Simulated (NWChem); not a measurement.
## Property calculation of AlO (part 1 of 3)

System: AlO (oxoaluminum), multiplicity 2.
Method: B3P86/6-31G, UKS (NWChem 7.3.0).

The geometry comes from this level: GFN2-xTB.

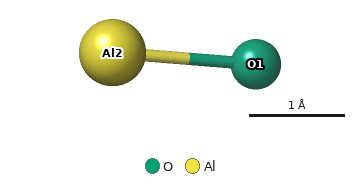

**Figure 1.** The structure (ball-and-stick view, seen at a tilt; atoms are numbered from 1 in the order of the input). Sticks mark near contacts.

Input file
```
start a
title "AlO properties"
memory total 2200 mb
geometry
  zmatrix
    O
    Al 1 r2
  variables
    r2 1.57005
  end
end
basis spherical bse
  O library 6-31G
  Al library 6-31G
end
dft
  xc b3p86
  mult 2
  grid fine
  convergence energy 1e-06
  maxiter 50
  mulliken
end
property
  efieldgrad
  electrondensity
  quadrupole
end
task dft property
```

Machine: 1 thread of AMD EPYC (Zen 3), 24 GiB of memory available, shared host.

Launch command:
```bash
nwchem a.nw > a.out
```

The program's output
```
Northwest Computational Chemistry Package (NWChem) 7.3.0
             --------------------------------------------------------

           Job information
           ---------------

    nwchem branch   = 7.3.0
    use scalapack   = T
    input           = a.nw
    prefix          = a.
    data base       = ./a.db
    status          = startup
    nproc           =        1

           Memory information
           ------------------

    heap     =     72089598 doubles =      550.0 Mbytes
    stack    =     72089595 doubles =      550.0 Mbytes
    global   =    144179200 doubles =     1100.0 Mbytes (distinct from heap & stack)
    total    =    288358393 doubles =     2200.0 Mbytes
    verify   = yes
    hardfail = no

           Directory information
           ---------------------

  0 permanent = .
  0 scratch   = .

                                NWChem Input Module
                                -------------------

                                  AlO properties
                                  --------------

 Scaling coordinates for geometry "geometry" by  1.889725989
 (inverse scale =  0.529177249)

 ORDER OF PRIMARY AXIS IS BEING SET TO 4
 C4V symmetry detected

                             Geometry "geometry" -> ""
                             -------------------------

 Output coordinates in angstroms (scale by  1.889725989 to convert to a.u.)

  No.       Tag          Charge          X              Y              Z
 ---- ---------------- ---------- -------------- -------------- --------------
    1 O                    8.0000     0.00000000     0.00000000    -0.97193571
    2 Al                  13.0000     0.00000000     0.00000000     0.59811429

      Atomic Mass
      -----------

      O                 15.994910
      Al                26.981540

 Effective nuclear repulsion energy (a.u.)      35.0526632247

            Nuclear Dipole moment (a.u.)
            ----------------------------
        X                 Y               Z
 ---------------- ---------------- ----------------
     0.0000000000     0.0000000000     0.0000000000

      Symmetry information
      --------------------

 Group name             C4v
 Group number             18
 Group order               8
 No. of unique centers     2

      Symmetry unique atoms

     1    2

                                Z-matrix (user)
                                --------

 Units are Angstrom for bonds and degrees for angles

      Type          Name      I     J     K     L     M      Value
      ----------- --------  ----- ----- ----- ----- ----- ----------
    1 Stretch      r2          2     1                       1.57005

            XYZ format geometry
            -------------------
     2
 geometry
 O                     0.00000000     0.00000000    -0.97193571
 Al                    0.00000000     0.00000000     0.59811429

 ==============================================================================
                                internuclear distances
 ------------------------------------------------------------------------------
       center one      |      center two      | atomic units |  angstroms
 ------------------------------------------------------------------------------
    2 Al               |   1 O                |     2.96696  |     1.57005
 ------------------------------------------------------------------------------
                         number of included internuclear distances:          1
 ==============================================================================

                      Basis "ao basis" -> "" (spherical)
                      -----
  [basis functions not shown]

 Summary of "ao basis" -> "" (spherical)
 ------------------------------------------------------------------------------
       Tag                 Description            Shells   Functions and Types
 ---------------- ------------------------------  ------  ---------------------
 O                           6-31G                   5        9   3s2p
 Al                          6-31G                   7       13   4s3p

                              NWChem Property Module
                              ----------------------

                                  AlO properties

  itol2e modified to match energy
  convergence criterion.

                                 NWChem DFT Module
                                 -----------------

                                  AlO properties

 Summary of "ao basis" -> "ao basis" (spherical)
 ------------------------------------------------------------------------------
       Tag                 Description            Shells   Functions and Types
 ---------------- ------------------------------  ------  ---------------------
 O                           6-31G                   5        9   3s2p
 Al                          6-31G                   7       13   4s3p

      Symmetry analysis of basis
      --------------------------

        a1         12
        a2          0
        b1          0
        b2          0
        e          10

  Caching 1-el integrals
  itol2e modified to match energy
  convergence criterion.

            General Information
            -------------------
          SCF calculation type: DFT
          Wavefunction type:  spin polarized.
          No. of atoms     :     2
          No. of electrons :    21
           Alpha electrons :    11
            Beta electrons :    10
          Charge           :     0
          Spin multiplicity:     2
          Use of symmetry is: on ; symmetry adaption is: on
          Maximum number of iterations:  50
          AO basis - number of functions:    22
                     number of shells:    12
          Convergence on energy requested:  1.00D-07
          Convergence on density requested:  1.00D-05
          Convergence on gradient requested:  5.00D-04

              XC Information
              --------------
                        B3P86 Method XC Functional
                     Hartree-Fock (Exact) Exchange  0.200
                        Slater Exchange Functional  0.800 local
                    Becke 1988 Exchange Functional  0.720 non-local
                Perdew 1986 Correlation Functional  0.810 non-local
                  VWN I RPA Correlation Functional  1.000 local

             Grid Information
             ----------------
          Grid used for XC integration:  fine
          Radial quadrature: Mura-Knowles
          Angular quadrature: Lebedev.
          Tag              B.-S. Rad. Rad. Pts. Rad. Cut. Ang. Pts.
          ---              ---------- --------- --------- ---------
          O                   0.60       70           7.0       590
          Al                  1.25      123           7.0       770
          Grid pruning is: on
          Number of quadrature shells:   193
          Spatial weights used:  Erf1

          Convergence Information
          -----------------------
          Convergence aids based upon iterative change in
          total energy or number of iterations.
          Levelshifting, if invoked, occurs when the
          HOMO/LUMO gap drops below (HL_TOL):  1.00D-02
          DIIS, if invoked, will attempt to extrapolate
          using up to (NFOCK): 10 stored Fock matrices.

                    Damping( 0%)  Levelshifting(0.5)       DIIS
                  --------------- ------------------- ---------------
          dE  on:    start            ASAP                start
          dE off:    2 iters         50 iters            50 iters

      Screening Tolerance Information
      -------------------------------
          Density screening/tol_rho:  1.00D-11
          AO Gaussian exp screening on grid/accAOfunc:  16
          CD Gaussian exp screening on grid/accCDfunc:  20
          XC Gaussian exp screening on grid/accXCfunc:  20
          Schwarz screening/accCoul:  1.00D-08

      Superposition of Atomic Density Guess
      -------------------------------------

 Sum of atomic energies:        -316.61300293

      Non-variational initial energy
      ------------------------------

 Total energy =    -316.560912
 1-e energy   =    -509.163676
 2-e energy   =     157.550101
 HOMO         =      -0.257148
 LUMO         =       0.025975

   Symmetry analysis of molecular orbitals - initial alpha
   -------------------------------------------------------

  Numbering of irreducible representations:

     1 a1          2 a2          3 b1          4 b2          5 e

  Orbital symmetries:

     1 a1          2 a1          3 a1          4 a1          5 e
     6 e           7 a1          8 a1          9 e          10 e
    11 a1         12 e          13 e          14 a1         15 a1
    16 e          17 e          18 a1         19 e          20 e
    21 a1

   Symmetry analysis of molecular orbitals - initial beta
   ------------------------------------------------------

  Numbering of irreducible representations:

     1 a1          2 a2          3 b1          4 b2          5 e

  Orbital symmetries:

     1 a1          2 a1          3 a1          4 a1          5 e
     6 e           7 a1          8 a1          9 e          10 e
    11 a1         12 e          13 e          14 a1         15 a1
    16 e          17 e          18 a1         19 e          20 e
    21 a1

   Time after variat. SCF:      0.1

     ---------------------------------------------
      Total Density - Mulliken Population Analysis
     ---------------------------------------------

    Atom       Charge   Shell Charges
 -----------   ------   -------------------------------------------------------
    1 O    8     9.51   2.00  0.98  3.31  0.98  2.24
    2 Al  13    11.49   2.00  2.00  5.97  0.74  0.26  0.46  0.06

     --------------------------------------------
      Spin Density - Mulliken Population Analysis
     --------------------------------------------

    Atom       Charge   Shell Charges
 -----------   ------   -------------------------------------------------------
    1 O    8     0.14   0.00  0.01  0.11 -0.01  0.03
    2 Al  13     0.86   0.00  0.00  0.00  0.37  0.07  0.41  0.02
   Time prior to 1st pass:      0.1

 Grid_pts file          = ./a.gridpts.0
 Record size in doubles =  12289        No. of grid_pts per rec  =   3070
 Max. records in memory =     55        Max. recs in file   = *********

           Memory utilization after 1st SCF pass:
           Heap Space remaining (MW):       37.86            37857382
          Stack Space remaining (MW):       72.09            72089284

   convergence    iter        energy       DeltaE   RMS-Dens  Diis-err    time
 ---------------- ----- ----------------- --------- --------- ---------  ------
 d= 0,ls=0.0,diis     1   -317.7018914465 -3.53D+02  1.06D-01  3.33D-01     0.2
                                                     6.82D-02  3.43D-01
 d= 0,ls=0.0,diis     2   -313.5492161198  4.15D+00  9.24D-02  5.92D+00     0.3
                                                     6.01D-02  4.40D+00
 d= 0,ls=0.0,diis     3   -317.9311701693 -4.38D+00  4.66D-03  1.19D-03     0.4
                                                     4.63D-03  1.16D-03
 d= 0,ls=0.0,diis     4   -317.9314296874 -2.60D-04  1.35D-03  3.68D-03     0.4
                                                     7.52D-04  2.78D-03
 d= 0,ls=0.0,diis     5   -317.9323586075 -9.29D-04  1.64D-03  2.26D-03     0.5
                                                     9.94D-04  1.73D-03
  Resetting Diis
 d= 0,ls=0.0,diis     6   -317.9332311862 -8.73D-04  9.67D-04  3.69D-04     0.6
                                                     3.47D-04  3.23D-04
 d= 0,ls=0.0,diis     7   -317.9334238359 -1.93D-04  4.22D-04  1.42D-05     0.7
                                                     2.92D-04  9.57D-06
 d= 0,ls=0.0,diis     8   -317.9333731433  5.07D-05  2.21D-04  1.18D-04     0.7
                                                     3.51D-04  1.34D-04
 d= 0,ls=0.0,diis     9   -317.9334343188 -6.12D-05  1.56D-04  1.94D-06     0.8
                                                     1.69D-04  7.22D-07
 d= 0,ls=0.0,diis    10   -317.9334368846 -2.57D-06  4.83D-05  1.19D-07     0.9
                                                     4.19D-05  4.73D-09
 d= 0,ls=0.0,diis    11   -317.9334370909 -2.06D-07  1.61D-05  3.44D-09     1.0
                                                     1.90D-05  9.11D-09
 d= 0,ls=0.0,diis    12   -317.9334371215 -3.06D-08  3.89D-06  3.29D-09     1.0
                                                     7.98D-07  1.93D-09

         Total DFT energy =     -317.933437121504
      One electron energy =     -510.537283030428
           Coulomb energy =      185.162325226232
    Exchange-Corr. energy =      -27.611142542027
 Nuclear repulsion energy =       35.052663224718

 Numeric. integr. density =       21.000000087258

     Total iterative time =      0.9s

                  Occupations of the irreducible representations
                  ----------------------------------------------

                     irrep           alpha         beta
                     --------     --------     --------
                     a1                7.0          6.0
                     a2                0.0          0.0
                     b1                0.0          0.0
                     b2                0.0          0.0
                     e                 4.0          4.0

                    DFT Final Alpha Molecular Orbital Analysis
                    ------------------------------------------
```

Timing: the NWChem run behind this (2 atoms in its input) needed 1.6 s on one thread of AMD EPYC 7B13 (Zen 3). The machine was shared, so the time is rough.
